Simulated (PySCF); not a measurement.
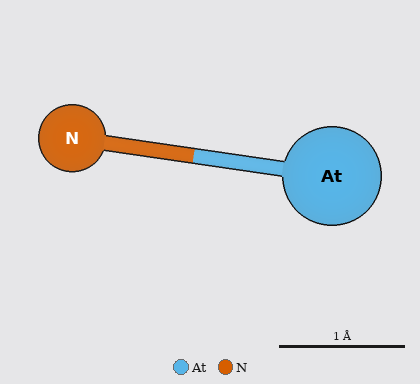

A diatomic species, drawn at its BP86/aug-cc-pVDZ(-PP) (UKS) bond length. State: neutral, triplet. Singly occupied orbitals: π↑↑. Program: PySCF 2.14.0; At aug-cc-pVDZ-PP with ECP60, N aug-cc-pVDZ; scalar-relativistic core potentials.

Give the equilibrium distance, the harmonic wavenumber and the dissociation energy to ground-configuration atoms with BP86/aug-cc-pVDZ(-PP) (UKS); HF/aug-cc-pVDZ(-PP) (ROHF); MP2/aug-cc-pVDZ(-PP) (ROHF); PBE0/aug-cc-pVDZ(-PP) (UKS); PBEsol/aug-cc-pVDZ(-PP) (UKS); r2SCAN/aug-cc-pVDZ(-PP) (UKS).

The species is NAt.

| level | r_e (Å) | ω_e (cm⁻¹) | D_e (eV) |
| --- | --- | --- | --- |
| BP86/aug-cc-pVDZ(-PP) (UKS) | 2.109 | 571 | 2.31 |
| HF/aug-cc-pVDZ(-PP) (ROHF) | 2.146 | 577 | −0.65 |
| MP2/aug-cc-pVDZ(-PP) (ROHF) | 2.125 | 548 | 1.07 |
| PBE0/aug-cc-pVDZ(-PP) (UKS) | 2.098 | 574 | 1.73 |
| PBEsol/aug-cc-pVDZ(-PP) (UKS) | 2.089 | 591 | 2.49 |
| r2SCAN/aug-cc-pVDZ(-PP) (UKS) | 2.109 | 564 | 1.81 |
